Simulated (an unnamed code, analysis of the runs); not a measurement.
# linear Sn chain: one bond drawn out, part 4 of 4

Aim: how does the conductance of a linear Sn chain fall as one bond is opened?

unnamed code; DFT PBEsol, plane waves, PAW; relaxation of a chain's period (the session's first sound run).

So far, conductance of the junction (G₀): step 4 (transmission between the leads, stretch of the bond -0.2 Å) 2.94; step 7 (stretch of the bond 0.7 Å) 2.15; step 8 (stretch of the bond 1.2 Å) 1.09; step 9 (stretch of the bond 1.8 Å) 0.362; step 11 (stretch of the bond 2.5 Å) 0.0830.

## Step 12: Transmission between the leads, stretch of the bond 3.3 Å

Level of this step: DFT PBEsol, plane waves, PAW; transmission of a junction in a chain (unnamed code).

The bond is now opened by 3.3 Å, the other bonds kept.

The cell differs from the one that the last finished run ended in (c 34.846 → 35.646 Å).

File input.yaml:

```yaml
crystal:
  lattice:
    - [7.5, 0.0, 0.0]
    - [0.0, 7.5, 0.0]
    - [0.0, 0.0, 35.6459303262]
  atoms:
    - { symbol: Sn, position: [0.5, 0.5, 0.0] }
    - { symbol: Sn, position: [0.5, 0.5, 0.075618568] }
    - { symbol: Sn, position: [0.5, 0.5, 0.151237135] }
    - { symbol: Sn, position: [0.5, 0.5, 0.226855703] }
    - { symbol: Sn, position: [0.5, 0.5, 0.302474271] }
    - { symbol: Sn, position: [0.5, 0.5, 0.378092838] }
    - { symbol: Sn, position: [0.5, 0.5, 0.546288594] }
    - { symbol: Sn, position: [0.5, 0.5, 0.621907162] }
    - { symbol: Sn, position: [0.5, 0.5, 0.697525729] }
    - { symbol: Sn, position: [0.5, 0.5, 0.773144297] }
    - { symbol: Sn, position: [0.5, 0.5, 0.848762865] }
    - { symbol: Sn, position: [0.5, 0.5, 0.924381432] }
kpoints:
  mp_grid: { grid: [1, 1, 4] }
scf:
  occupations: { method: fermi_dirac, width: 0.05 }
hamiltonian:
  xc: pbesol
output:
  transmission:
    e_range: [-2, 2]
    de: 0.035
    kmesh: [1, 1]
    reduced_basis: true
    leads: [[11, 0]]
  dos: { projected: true, e_range: [-4, 3] }
  write_potential: true
  write_density: true
  volumetric_format: npy
```

Launch:

```bash
$ dft run input.yaml --threads 4 --pin off --max-ram 8192MiB --backend cpu --events-out ev --progress --plain --runs-dir out
```

Numbers of over 12 decimals in the logs are rounded to 6 here.

Log:

```text
[...]
Crystal: 12 atoms, lattice volume = 2005.084 Å³
Basis set: ecut = 420 eV, 39207 PW (Γ)
Bands: 101, of which v1, the nominal top of the filled ones, is band 84 counted from 1 (83 counted from 0)
Symmetry: 16 space group operations
[...]
k-points: 3 of 4
[...]
points     : 1, standing for a mesh of 1 x 1
[...]
filled         : 35.5 meV under the level at which it is neutral
    channels       : 3.000000e0 a spin
[...]
junction   : crystal 0 to crystal 0, -0.65 to 32.30 Å
    transmission   : 1.440931e-2 a spin
[...]
conductance    : 1.9880e12 S/m² at 300 K (1.9887e12 on every other energy)
[...]
resistance     : 5.0059e-1 Ω µm² beyond half of each lead's own
[key lines of the parts left out:]
SCF converged after 12 iterations
Free energy (F): -71377.709115 eV
Fermi energy:    -1.960361 eV
```

Run time: 52 s. Hardware: 4 threads of Arm Neoverse V1, shared host; peak memory 3.2 GiB; 2.9 min of CPU time.

The transmission, one spin by energy, zero at the Fermi level:

| energy (eV) | transmission, one spin |
| --- | --- |
| -2.000 | 0.00217 |
| -1.790 | 0.00252 |
| -1.615 | 0.00286 |
| -1.405 | 0.00335 |
| -1.195 | 0.00397 |
| -0.985 | 0.00473 |
| -0.810 | 0.00556 |
| -0.600 | 0.00703 |
| -0.390 | 0.00904 |
| -0.215 | 0.0115 |
| -0.005 | 0.0144 |
| 0.205 | 0.0163 |
| 0.415 | 0.0182 |
| 0.590 | 0.0203 |
| 0.800 | 0.0235 |
| 1.010 | 0.0276 |
| 1.185 | 0.0318 |
| 1.395 | 0.0380 |
| 1.605 | 0.0461 |
| 1.815 | 0.0567 |

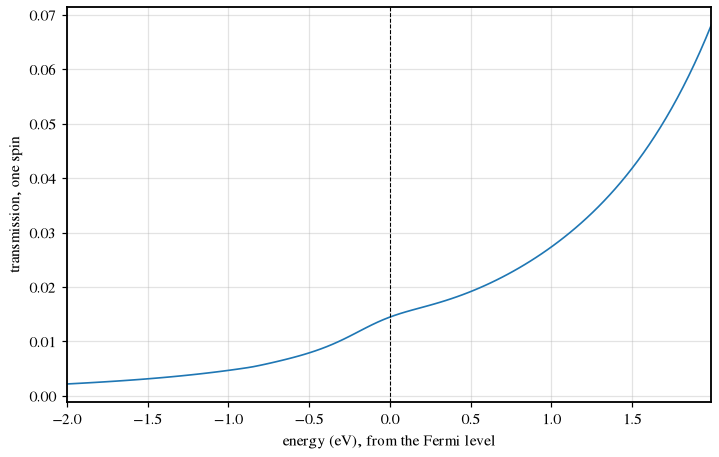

Transmission, one spin against energy.

The conductance is 0.0144 G₀, with 3 channels a spin open in the lead. The conductance is 0.17 times that of the last run that gave one. The lead's Hamiltonian steps by 12.8 meV, which the program lets pass, though it counts in the error estimate.

## Step 13: The open system, stretch of the bond 4.2 Å

The bond is now opened by 4.2 Å, the other bonds kept.

The cell differs from the one that the last finished run ended in (c 35.646 → 36.546 Å).

input.yaml, the sections that differ from step 12:

```yaml
crystal:
  lattice:
    - [7.5, 0.0, 0.0]
    - [0.0, 7.5, 0.0]
    - [0.0, 0.0, 36.5459303262]
  atoms:
    - { symbol: Sn, position: [0.5, 0.5, 0.0] }
    - { symbol: Sn, position: [0.5, 0.5, 0.073756344] }
    - { symbol: Sn, position: [0.5, 0.5, 0.147512687] }
    - { symbol: Sn, position: [0.5, 0.5, 0.221269031] }
    - { symbol: Sn, position: [0.5, 0.5, 0.295025374] }
    - { symbol: Sn, position: [0.5, 0.5, 0.368781718] }
    - { symbol: Sn, position: [0.5, 0.5, 0.557461938] }
    - { symbol: Sn, position: [0.5, 0.5, 0.631218282] }
    - { symbol: Sn, position: [0.5, 0.5, 0.704974626] }
    - { symbol: Sn, position: [0.5, 0.5, 0.778730969] }
    - { symbol: Sn, position: [0.5, 0.5, 0.852487313] }
    - { symbol: Sn, position: [0.5, 0.5, 0.926243656] }
# kpoints, scf, hamiltonian, output: as in step 12
```

Log:

```text
[...]
Crystal: 12 atoms, lattice volume = 2055.709 Å³
Basis set: ecut = 420 eV, 40155 PW (Γ)
Bands: 101, of which v1, the nominal top of the filled ones, is band 84 counted from 1 (83 counted from 0)
Symmetry: 16 space group operations
[...]
k-points: 3 of 4
[...]
basis      : 497 plane waves across, 46 finite elements along
  points     : 1, standing for a mesh of 1 x 1
[...]
filled         : 35.7 meV under the level at which it is neutral
    channels       : 3.000000e0 a spin
[...]
junction   : crystal 0 to crystal 0, -0.65 to 33.20 Å
    transmission   : 2.050092e-3 a spin
[...]
conductance    : 2.8365e11 S/m² at 300 K (2.8382e11 on every other energy)
[...]
resistance     : 3.5230e0 Ω µm² beyond half of each lead's own
[key lines of the parts left out:]
SCF converged after 12 iterations
Free energy (F): -71377.704148 eV
Fermi energy:    -2.011179 eV
```

Wall time 50 s (4 threads); peak memory 3.3 GiB.

The conductance is 0.00206 G₀, with 3 channels a spin open in the lead. The conductance is 0.14 times that of the last run that gave one. The lead's Hamiltonian steps by 12.9 meV, which the program lets pass, though it counts in the error estimate.

## Step 14: The series together

Times are for 4 threads of Arm Neoverse V1, shared host. The series side by side:

| no. | stretch of the bond (Å) | conductance at 300 K (G₀) | time | memory (GiB) |
| --- | --- | --- | --- | --- |
| 1 | -0.2 | 2.938 | 46 s | 2.9 |
| 2 | 0.3 | 2.834 | 45 s | 3.0 |
| 3 | 0.7 | 2.145 | 60 s | 3.0 |
| 4 | 1.2 | 1.094 | 39 s | 3.0 |
| 5 | 1.8 | 0.3616 | 40 s | 3.1 |
| 6 | 2.5 | 0.08302 | 41 s | 3.1 |
| 7 | 3.3 | 0.01443 | 52 s | 3.2 |
| 8 | 4.2 | 0.002059 | 50 s | 3.3 |

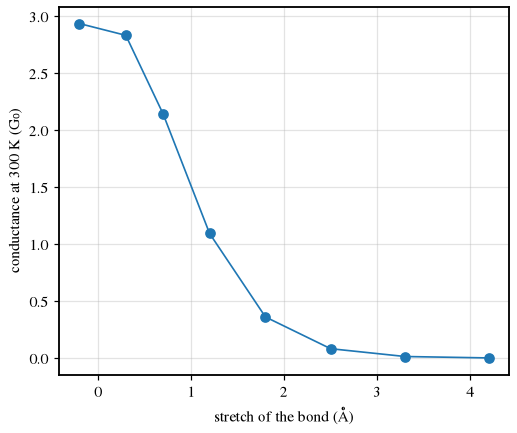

The series as plots.

The runs together. Transmission against energy, zero at the Fermi level:

| energy (eV) | -0.2 | 0.3 | 1.2 | 1.8 | 3.3 | 4.2 |
| --- | --- | --- | --- | --- | --- | --- |
| -2.000 | 0.981 | 0.944 | 0.333 | 0.0934 | 0.00217 | 2.2e-4 |
| -1.510 | 0.981 | 0.946 | 0.363 | 0.111 | 0.00310 | 3.4e-4 |
| -0.985 | 0.982 | 0.950 | 0.404 | 0.137 | 0.00473 | 5.8e-4 |
| -0.495 | 2.85 | 2.61 | 0.656 | 0.209 | 0.00793 | 0.00106 |
| -0.005 | 2.94 | 2.84 | 1.10 | 0.363 | 0.0144 | 0.00205 |
| 0.485 | 2.91 | 2.77 | 0.958 | 0.346 | 0.0190 | 0.00321 |
| 1.010 | 2.88 | 2.72 | 0.922 | 0.368 | 0.0276 | 0.00556 |
| 1.500 | 2.88 | 2.73 | 0.983 | 0.421 | 0.0418 | 0.0101 |

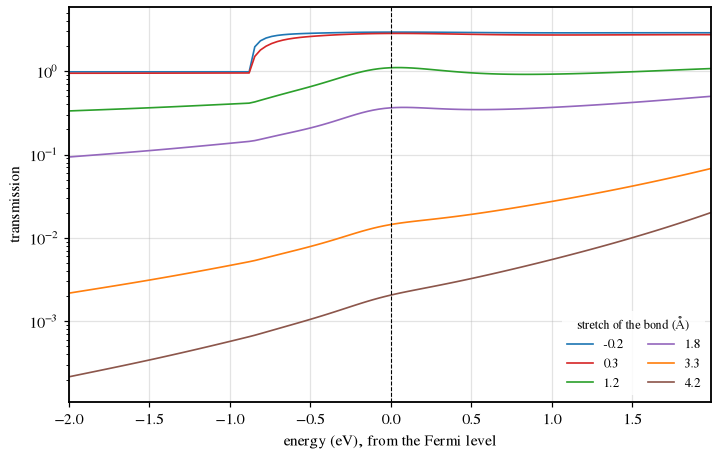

Transmission, plotted against energy.

## Step 15: The trend

This step: exponential fit of the tunnelling conductance (analysis of the runs above).

A straight line through the logarithm tests for exponential decay.

Conductance of the junction against stretch of one bond:

| stretch of one bond (Å) | conductance of the junction (G₀) |
| --- | --- |
| 1.800 | 0.362 |
| 2.500 | 0.0830 |
| 3.300 | 0.0144 |
| 4.200 | 0.00206 |

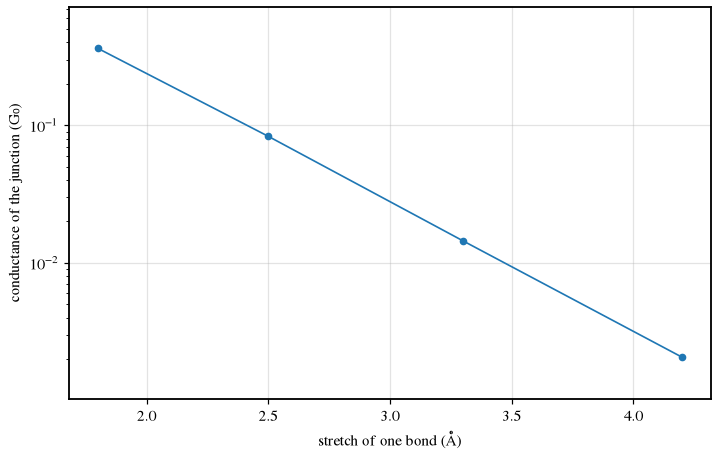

Conductance of the junction, plotted against stretch of one bond.

Least-squares line through the logarithm of the conductance of the junction (ln values against stretch of one bond). The fit:

| slope | intercept | r.m.s. residual | points |
| --- | --- | --- | --- |
| -2.157 | 2.882 | 0.01423 | 4 |

By hand, from the two widest gaps: β = ln(0.0144 / 0.00206) / 0.9 Å = 2.16 per Å. With G ∝ exp(−2κd), κ = 1.082 Å⁻¹, and a flat barrier of ħ²κ²/2m = 3.81 eV·Å² × κ² = 4.46 eV would give it.

## Step 16: A varied input: output.transmission.temperature = 200.0

This step: DFT PBEsol, plane waves, PAW; transmission of a junction in a chain; changed: output.transmission.temperature = 200.0 (unnamed code).

The atoms of the transmission run (1.2 Å) are kept and the input is varied, to see whether the result depends on it.

File input.yaml:

```yaml
crystal:
  lattice:
    - [7.5, 0.0, 0.0]
    - [0.0, 7.5, 0.0]
    - [0.0, 0.0, 33.5459303262]
  atoms:
    - { symbol: Sn, position: [0.5, 0.5, 0.0] }
    - { symbol: Sn, position: [0.5, 0.5, 0.080352346] }
    - { symbol: Sn, position: [0.5, 0.5, 0.160704692] }
    - { symbol: Sn, position: [0.5, 0.5, 0.241057037] }
    - { symbol: Sn, position: [0.5, 0.5, 0.321409383] }
    - { symbol: Sn, position: [0.5, 0.5, 0.401761729] }
    - { symbol: Sn, position: [0.5, 0.5, 0.517885925] }
    - { symbol: Sn, position: [0.5, 0.5, 0.598238271] }
    - { symbol: Sn, position: [0.5, 0.5, 0.678590617] }
    - { symbol: Sn, position: [0.5, 0.5, 0.758942963] }
    - { symbol: Sn, position: [0.5, 0.5, 0.839295308] }
    - { symbol: Sn, position: [0.5, 0.5, 0.919647654] }
kpoints:
  mp_grid: { grid: [1, 1, 4] }
scf:
  occupations: { method: fermi_dirac, width: 0.05 }
hamiltonian:
  xc: pbesol
output:
  transmission:
    e_range: [-2, 2]
    de: 0.035
    kmesh: [1, 1]
    reduced_basis: true
    leads: [[11, 0]]
    temperature: 200.0
  dos: { projected: true, e_range: [-4, 3] }
  write_potential: true
  write_density: true
  volumetric_format: npy
```

Log:

```text
[...]
Crystal: 12 atoms, lattice volume = 1886.959 Å³
Basis set: ecut = 420 eV, 36929 PW (Γ)
Bands: 101, of which v1, the nominal top of the filled ones, is band 84 counted from 1 (83 counted from 0)
Symmetry: 16 space group operations
[...]
k-points: 3 of 4
[...]
SCF iter   1: F=—  HF=-71377.958057 eV  |F-HF|=—  |Δ(HF+E_count)|=         —  Δρ=2.42e-3  dr2=2.88e-1  ethr=1.77e-3  ⟨swp⟩=6.0  Hψ=1130  notcnv=0
[...]
SCF iter  10: F=-71377.918604 eV  HF=-71377.918604 eV  |F-HF|=5.64e-8  |Δ(HF+E_count)|=   2.26e-8  Δρ=9.71e-7  dr2=8.22e-8  ethr=5.95e-11  ⟨swp⟩=10.0  Hψ=878  notcnv=0
SCF 1 converged in 10 iterations: F = -71377.918604 eV  dr2 = 8.22e-8
[...]
transmission: 42 of 252 steps passed
transmission: 84 of 252 steps passed
[...]
transmission: 252 of 252 steps passed
[...]
SCF converged after 10 iterations
Free energy (F): -71377.918604 eV
[...]
Internal energy: -71377.770843 eV  (E = F + TS)
E sigma→0 (E₀):  -71377.844724 eV
Entropy (-TS):   -0.147761 eV (-12.313 meV/atom)
Fermi energy:    -1.840034 eV
[...]
--- Band table (eV) ---
  k-point 0: bands = [... 80 lower, -2.3856, -2.0967, -2.0967, -1.9079, -1.9079, -1.4389, -1.4389, -1.1349, ... 13 higher]
  k-point 1: bands = [... 80 lower, -2.1383, -2.1383, -2.1344, -1.8520, -1.8520, -1.5041, -1.5041, -1.0651, ... 13 higher]
  k-point 2: bands = [... 80 lower, -2.1747, -2.1747, -1.8657, -1.7929, -1.7929, -1.5709, -1.5709, -1.3012, ... 13 higher]
--- Transmission ---
  basis      : 497 plane waves across, 42 finite elements along
  points     : 1, standing for a mesh of 1 x 1
[...]
channels       : 3.000000e0 a spin
    conductance    : none, the energies end too early or step too widely for 200 K: set another output.transmission.e_range or a lower de, or, where they end at an eighth of basis.ecutwfc, a higher one
  junction   : crystal 0 to crystal 0, -0.65 to 30.20 Å
    transmission   : 1.098475e0 a spin
[...]
```

The job ended after 48 s (4 threads; peak memory 3 GiB).

This step gave:

- energy at zero smearing: -71377.8447 eV
- transmission at the energy nearest the Fermi level, one spin: 1.098
- step of the lead's Hamiltonian: 13.1 meV

The transmission, one spin by energy, zero at the Fermi level:

| energy (eV) | transmission, one spin |
| --- | --- |
| -2.000 | 0.333 |
| -1.790 | 0.345 |
| -1.615 | 0.356 |
| -1.405 | 0.370 |
| -1.195 | 0.386 |
| -0.985 | 0.404 |
| -0.810 | 0.447 |
| -0.600 | 0.578 |
| -0.390 | 0.752 |
| -0.215 | 0.947 |
| -0.005 | 1.10 |
| 0.030 | 1.10 |
| 0.205 | 1.07 |
| 0.415 | 0.980 |
| 0.590 | 0.935 |
| 0.800 | 0.916 |
| 1.010 | 0.922 |
| 1.185 | 0.938 |
| 1.395 | 0.966 |
| 1.605 | 1.00 |
| 1.815 | 1.04 |

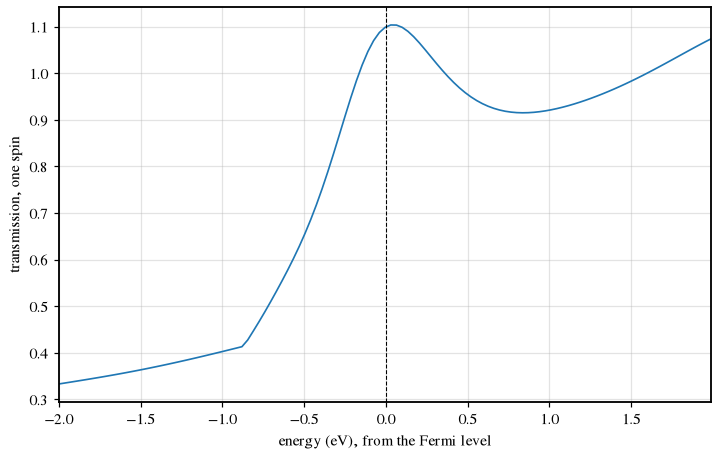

Transmission, one spin against energy.

It took 48 s against 39 s for the run it varies; the program gives no conductance for this window, step and temperature, so that result is lost.

The transmission at the energy nearest the Fermi level, one spin, channels at the energy nearest the Fermi level, one spin and step of the lead's Hamiltonian stay within 0.2 % plus 0.001 of the run it varies.

## Step 17: Outcome

```yaml
conductance_bond_stretched_by_minus_0p2_a: 2.94 G₀
conductance_bond_stretched_by_0p3_a: 2.83 G₀
conductance_bond_stretched_by_0p7_a: 2.15 G₀
conductance_bond_stretched_by_1p2_a: 1.09 G₀
conductance_bond_stretched_by_1p8_a: 0.362 G₀
conductance_bond_stretched_by_2p5_a: 0.0830 G₀
conductance_bond_stretched_by_3p3_a: 0.0144 G₀
conductance_bond_stretched_by_4p2_a: 0.00206 G₀
mean_slope_of_ln_g_over_the_4_widest_gaps: 2.16 per Å, one decade in 1.07 Å
```

**Reading.** The conductance falls from 2.94 G₀ to 0.00206 G₀ as the bond goes from -0.2 to 4.2 Å of stretch. The fit over the 4 widest gaps begins near contact or bends, so its slope of 2.16 per Å is a mean and no vacuum decay constant. The other bonds were kept at the relaxed length, so the jump to contact of a real chain is absent. Transport is coherent and elastic here: the atoms are frozen, so scattering by vibrations plays no part. The lead's cell of one atom keeps the chain straight and evenly spaced; a zigzag or dimerised form may lie lower.

[Logs are printed without paths, hosts, clocks, repeated set-up lines and the standing remarks that a program may print on its own settings, such as how far it seeks lower states.]

[Hosts, paths, dates, database ids (printed as entryN), source tags and the programs' standing remarks are cut or masked in the printed files.]
